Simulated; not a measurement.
# WSi2N4/WSi2N4 (MoSi2N4 type bilayer): converging the G0W0 gap, part 2 of 2

How do accuracy and time trade against each other in G0W0 on WSi2N4/WSi2N4 (MoSi2N4 type bilayer)?

G0W0 on PBEsol, plane waves, PAW; PAW set soft_1. Known limits of the many-body steps: not at the basis limit; coarse mesh for a sheet; no spin-orbit coupling.

So far. Step 2 (244 empty bands, screening to 41 eV): The gap on the mesh goes from 2.00 eV to 2.71 eV, a correction of +0.71 eV. Between the two edge states, bare exchange in place of the xc potential would open the gap by 6.09 eV, and correlation takes back 5.38 eV.

## Step 3: 603 empty bands, screening to 75 eV

Another rung: the empty bands reach about as high as the screening cutoff, so the two stay in balance.

Contents of input.yaml:

```yaml
crystal:
  lattice:
    - [2.8825925047, 0.0, 0.0]
    - [-1.4412962523, 2.4963983378, 0.0]
    - [0.0, 0.0, 56.9]
  atoms:
    - { symbol: W, position: [0.0, 0.0, 0.4133203399] }
    - { symbol: "N", position: [0.3333333333, 0.6666666667, 0.4351404233] }
    - { symbol: "N", position: [0.3333333333, 0.6666666667, 0.3914787522] }
    - { symbol: Si, position: [0.3333333333, 0.6666666667, 0.4656037339] }
    - { symbol: Si, position: [0.3333333333, 0.6666666667, 0.3609861213] }
    - { symbol: "N", position: [0.6666666667, 0.3333333333, 0.4744589381] }
    - { symbol: "N", position: [0.6666666667, 0.3333333333, 0.352058323] }
    - { symbol: W, position: [0.6666666667, 0.3333333333, 0.5866796601] }
    - { symbol: "N", position: [0.3333333333, 0.6666666667, 0.6085212478] }
    - { symbol: "N", position: [0.3333333333, 0.6666666667, 0.5648595767] }
    - { symbol: Si, position: [0.3333333333, 0.6666666667, 0.6390138787] }
    - { symbol: Si, position: [0.3333333333, 0.6666666667, 0.5343962661] }
    - { symbol: "N", position: [0.0, 0.0, 0.647941677] }
    - { symbol: "N", position: [0.0, 0.0, 0.5255410619] }
  periodic: [true, true, false]
kpoints:
  mp_grid: { grid: [9, 9, 1] }
hamiltonian:
  xc: pbesol
  pseudopotentials: { kind: paw, paw: { folder: soft_1 }, xc_functional: pbe }
scf:
  occupations: { method: fixed }
  convergence: { dr2_threshold: 1.0e-10 }
gw:
  n_empty_bands: 603
  ecut_chi: 75.0
  qp_bands: [v4, c4]
  qp_kpoints: band_edges
  screening: { model: contour_deformation }
```

Run with:

```
$ dft run input.yaml --threads 3 --pin off --max-ram 92160MiB --backend cuda --events-out ev --progress --plain --runs-dir out --devices 1 --max-vram 13GiB
```

Numbers of over 12 decimals in the logs are rounded to 6 here.

Log:

```text
GPUs: using 1 of 1 available (devices: 1).
[...]
GPU FFT provider: cuFFT
GPU libraries: cuBLAS 13.8.2, cuFFT 12.4.0, cuSOLVER 12.3.4
Crystal: 14 atoms, lattice volume = 409.458 Å³
Basis set: ecut = 420 eV, 7991 PW (Γ)
Bands: 56, of which v1, the nominal top of the filled ones, is band 42 counted from 1 (41 counted from 0)
Symmetry: 12 space group operations
[...]
k-points: 12 of 81
[...]
GPU buffer pool allocated for 153600 grid points (all kernels)
[...]
SCF iter   1: F=—  HF=-26058.039480 eV  |F-HF|=—  |Δ(HF+E_count)|=         —  Δρ=1.03e-1  dr2=4.72e1  ethr=3.10e-3  ⟨swp⟩=7.6  Hψ=3997  notcnv=0  defer=136
[...]
SCF iter  14: F=-26044.110573 eV  HF=-26044.110573 eV  |F-HF|=1.06e-10  |Δ(HF+E_count)|=  2.62e-10  Δρ=1.45e-7  dr2=8.41e-11  ethr=1.00e-12  ⟨swp⟩=27.9  Hψ=5864  notcnv=0
SCF 1 converged in 14 iterations: F = -26044.110573 eV  dr2 = 8.41e-11
[...]
NSCF: frozen V_eff on 12 k-points
[...]
G₀W₀ screening: q 1/12
[... further progress lines ...]
[...]
SCF converged after 14 iterations
Free energy (F): -26044.110573 eV
[...]
Internal energy: -26044.110573 eV  (E = F + TS)
E sigma→0 (E₀):  -26044.110573 eV
Fermi energy:    -5.117776 eV
[...]
--- Band table (eV; the first three rows and the last of 12) ---
  k-point 0: bands = [... 38 lower, -8.0533, -7.5515, -5.2147, -5.1178, -2.2188, -2.2188, -2.2178, -2.2178, ... 10 higher]
  k-point 1: bands = [... 38 lower, -7.7858, -7.4903, -5.4898, -5.4516, -2.4549, -2.3643, -2.2158, -2.2148, ... 10 higher]
  k-point 2: bands = [... 38 lower, -7.9222, -7.5748, -6.3024, -6.2859, -2.2789, -2.2068, -2.1170, -2.1157, ... 10 higher]
  k-point 11: bands = [... 38 lower, -7.7706, -7.7706, -5.5302, -5.5302, -3.0884, -3.0884, -0.5246, -0.3325, ... 10 higher]
  ° read free of the cell's end (the report's vacuum.weakly_bound_levels)
[...]
0    39     -8.0533   -22.2777     3.0807   -19.1085  0.7633    -8.1419    -8.1417  root
     0    40     -7.5515   -21.6171     3.5118   -17.7102  0.7717    -7.9488    -7.9466  root
     0    41     -5.2147   -20.6186     1.0509   -19.6018  0.7814    -5.1805    -5.1805  root
     0    42     -5.1178   -20.7904     1.1131   -19.7200  0.7816    -5.0751    -5.0750  root
     0    43     -2.2188   -15.1960    -3.7961   -19.9915  0.7750    -1.2034    -1.2194  root
     0    44     -2.2188   -15.1960    -3.7961   -19.9915  0.7750    -1.2034    -1.2194  root
     0    45     -2.2178   -15.1972    -3.7976   -19.9944  0.7750    -1.2023    -1.2183  root
     0    46     -2.2178   -15.1972    -3.7976   -19.9944  0.7750    -1.2023    -1.2183  root
[...]
11    43     -3.0884   -16.7209    -3.3233   -20.9096  0.7833    -2.2137    -2.2230  root
    11    44     -3.0884   -16.7209    -3.3233   -20.9096  0.7833    -2.2137    -2.2230  root
    11    45     -0.5246   -13.4988    -4.8853   -19.3263  0.7714     0.4392     0.4177  root
    11    46     -0.3325   -15.4149    -5.0203   -21.4194  0.7575     0.6804     0.6517  root
```

It took 1.8 min on 1 × NVIDIA H100 80GB HBM3 (shared by 6 runs) with 3 threads of AMD EPYC 7R13 (Zen 3), shared host; peak memory 3.1 GiB; 3.3 min of CPU time.

This step gave:

* bands summed: 645
* plane waves in the screening matrix: 573
* q-points in the mesh: 81
* G0W0 gap on the mesh: 2.811 eV
* k of the valence top: 0, 0, 0
* k of the conduction bottom: 0, 0.4444, 0
* starting gap on the mesh: 2.000 eV
* Z at the valence top: 0.7816
* Z at the conduction bottom: 0.8141
* least direct G0W0 gap on the computed points: 3.246 eV

Against the run with 9×9×1 mesh, 244 empty bands, screening to 41 eV, PAW set soft_1 files, the gap moves by +0.10 eV.

## Step 4: Side by side

Times are wall times on 1 × NVIDIA H100 80GB HBM3 (shared by 6 runs) with 3 threads of AMD EPYC 7R13 (Zen 3), shared host, good to a factor of about two.

```csv
mesh,files,frequency,bands summed,cutoff (eV),start (eV),G0W0 (eV),time,host memory (GiB)
9×9×1,PAW set soft_1,contour deformation,286,41,2.000,2.708,93 s,1.9
9×9×1,PAW set soft_1,contour deformation,645,75,2.000,2.811,1.8 min,3.1
```

The parts of the quasiparticle energy at the two band edges (eV; QP = start + Σx + Σc − Vxc):

```
      run               edge  start      Σx     Σc     Vxc     Z     QP
286 bands        valence top  -5.12  -20.79   1.44  -19.72  0.79  -4.74
286 bands  conduction bottom  -3.12   -8.18  -3.94  -13.21  0.82  -2.04
645 bands        valence top  -5.12  -20.79   1.11  -19.72  0.78  -5.08
645 bands  conduction bottom  -3.12   -8.18  -4.17  -13.21  0.81  -2.26
```

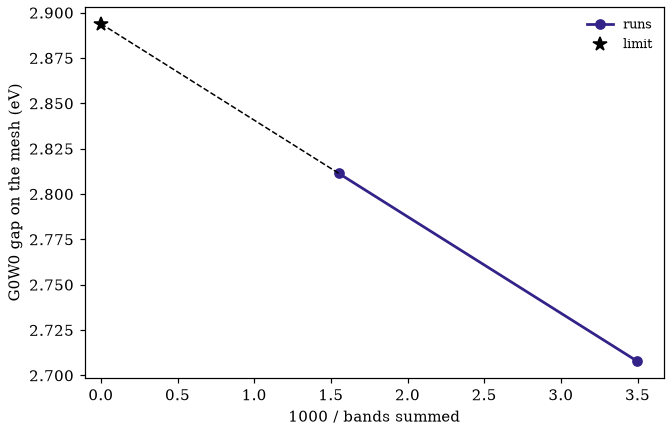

The gap against one over the number of bands; the dashed line carries the two highest rungs to the limit.

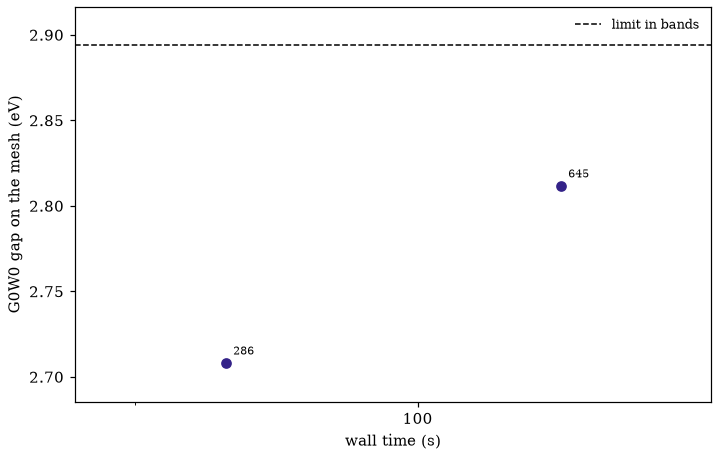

Result against wall time.

## Step 5: Results

```yaml
286_bands_41_ev: 2.708 eV
645_bands_75_ev: 2.811 eV
estimated_limit_in_bands_and_cutoff: 2.89 eV
mesh_and_start: 9×9×1, PBEsol
```

In words: A line in one over the bands through the two rungs gives 2.89 eV, +0.08 eV from the top rung; with two points alone it is an unchecked estimate. The rungs stand 0.19 eV (286 bands) and 0.08 eV (645 bands) from it. From 286 to 645 bands the gap moves by +0.10 eV. Σc changes by −0.33 eV at the valence top and −0.23 eV at the conduction bottom, so the levels themselves move more than the gap between them. The 9×9×1 mesh misses a band edge: over a band path and its finer mesh (run apart) the PBEsol gap is 1.88 eV, so the G0W0 gap over the zone may lie about 0.12 eV below its value on the mesh. The mesh in the plane is coarse for a sheet; gap and any exciton binding can still move on denser ones. The many-body steps are scalar-relativistic: spin-orbit coupling is not in them.

[Paths, hosts, dates, memory and timing lines, banners, echoed tables and standing remarks are left out of the program output.]

[Logs are printed without paths, hosts, clocks, repeated set-up lines and the standing remarks that a program may print on its own settings, such as how far it seeks lower states.]

[Runs of the session that timed out or met a known fault of the program may be left out.]

[Cells called generated may have been cut or substituted from an entry of the Crystallography Open Database or the Materials Project.]

[Hosts, paths, dates, database ids (printed as entryN), source tags and the programs' standing remarks are cut or masked in the printed files.]
